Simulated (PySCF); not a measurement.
# C3H7BO2Si: what the fields show

The calculation's input:

```
{"job": {"kind": "nmr", "xc": "PBE0", "basis": "pcSseg-1"}, "charge": 0, "multiplicity": 1}
B      2.237592     1.404289     0.286196
C      1.421157     0.133074     0.199981
C      1.796541    -1.141977    -0.063113
O      0.709791    -1.947292    -0.039480
Si    -0.297436    -0.645319     0.429075
O     -1.483122    -0.560224    -0.653580
C     -2.644605     0.214393    -0.597397
H      1.756175     2.399260     0.672792
H      3.357432     1.386515    -0.056835
H      2.752856    -1.604910    -0.249980
H     -0.747475    -0.881758     1.792682
H     -2.406596     1.272402    -0.720997
H     -3.155790     0.078167     0.357306
H     -3.297199    -0.107092    -1.408686
```

Command:

```sh
OMP_NUM_THREADS=1 python probes_run.py task.json out
```

Geometry: GFN2-xTB.

Method: PBE0/pcSseg-1, SCF density, gas phase, non-relativistic in PySCF.

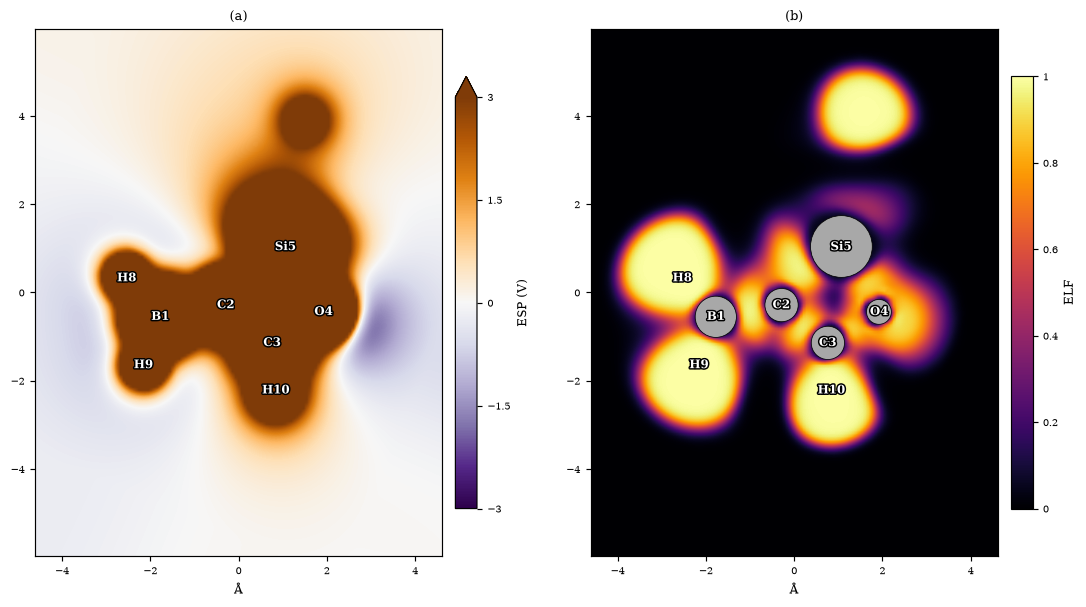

Figure 1. (a) molecular electrostatic potential; (b) ELF on the plane of atoms B1, C2 and C3. Grey discs cover the atomic cores in the ELF map.

Q: Read the bonding off the picture.

A:
- The plane passes through B, C, O, Si and H nuclei.
- C–O (1.35 Å): the ELF peaks at about 0.90 between the atoms; a polar covalent bond.
- C–C (1.35 Å): the ELF peaks at about 0.95 between the atoms: localised, covalent bonding.
- C–B (1.51 Å): the ELF peaks at about 0.95 between the atoms, as expected for a covalent bond.
- C–Si (1.90 Å): the ELF peaks at about 0.90 between the atoms, as expected for a covalent bond.
- C–H (1.08 Å): the ELF climbs to about 1 towards the hydrogen, as it does in any bond to H (an ordinary covalent bond to hydrogen).
- The ELF also peaks beside O4, away from the bonds: lone-pair regions.
- In this plane, outside the dense part of the molecule, the potential is most negative (−1.7 V) near O4.

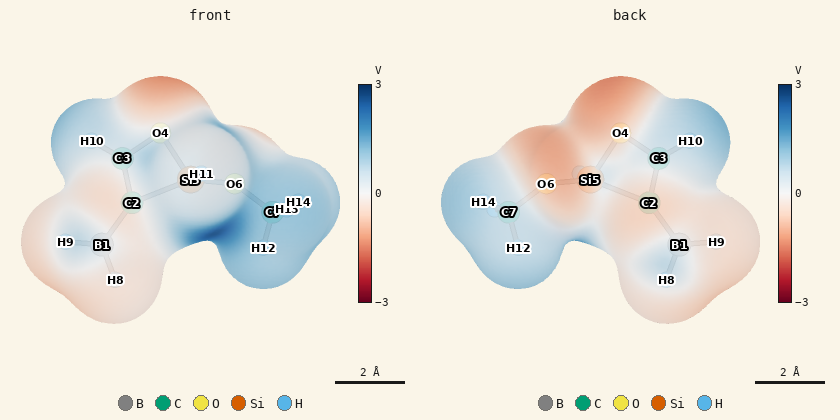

Figure 2. The molecular electrostatic potential painted on the density surface at 0.002 e/bohr³, seen from the front and from behind; red is negative and blue positive.

Q: Which sites attract a positive test charge, and which a negative one?

A: A positive charge is drawn to the negative regions and a negative charge to the positive ones. The most negative region (about −1.3 V, or −30 kcal/mol for a unit charge) lies over O4, the most positive (about +2.4 V, or +55 kcal/mol for a unit charge) over Si5. O4 is a likely acceptor of a hydrogen bond.

Q: How polar is the molecule by this calculation?

A: Its dipole moment is 2.34 D.

The PBE0/pcSseg-1 NMR shielding run behind this (14 atoms in its input) took 28 s (wall time) on one thread of Arm Neoverse V1, with a peak memory of 0.73 GiB. The host was shared with other jobs, which can slow a run.
